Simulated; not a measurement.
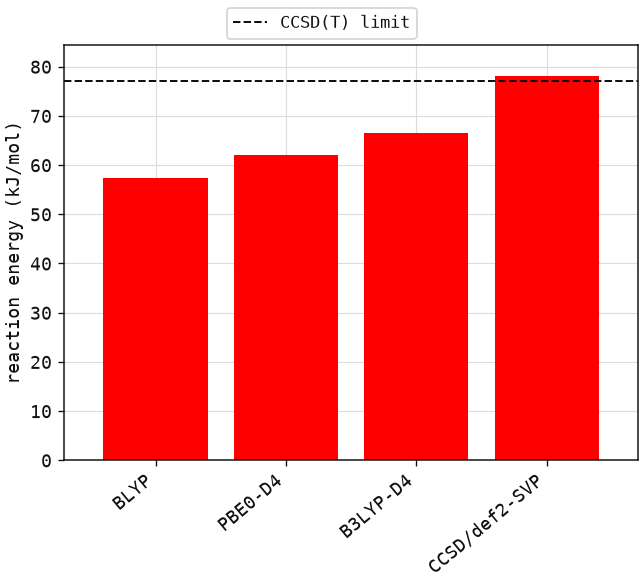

Electronic reaction energy of C₂H₅ClFGaO (CC[O][Ga]([F])[Cl]) + C₃H₁₀Si (CC[SiH2]C) → CH₅ClFGaSi (C[SiH2][Ga]([F])[Cl]) + C₄H₁₀O (CCOCC) (SMILES in brackets) at several levels (functionals in def2-TZVPP unless a basis is named), isolated molecules at PBE0-D4 triple-zeta geometries, minima by their frequencies, no zero-point or thermal terms. The line is frozen-core CCSD(T) at the basis limit (MP2 extrapolated from triple and quadruple zeta, plus CCSD(T) less MP2 in a smaller set). No dispersion term is added to BLYP. The distance of CCSD/def2-SVP to the limit includes basis error. The limit lies 4.8 kJ/mol from CCSD(T)/def2-TZVPP, so the line itself is uncertain by a part of that.

**Which level comes closest to the line (CCSD(T) limit), and which misses most?**

Closest CCSD/def2-SVP (78.1 kJ/mol), against 77.1 kJ/mol; farthest BLYP (57.4 kJ/mol).

**Give the values.**

```tsv
level	kJ/mol	less CCSD(T) limit
BLYP	57.4	−19.7
PBE0-D4	62.1	−15.0
B3LYP-D4	66.5	−10.6
CCSD/def2-SVP	78.1	1.0
CCSD(T) limit	77.1	0.0
```

Known limits of this run: no scalar relativity up to krypton; outer-core shells are correlated without core-valence functions, which makes the correlated values less sure; one conformer of each flexible molecule.
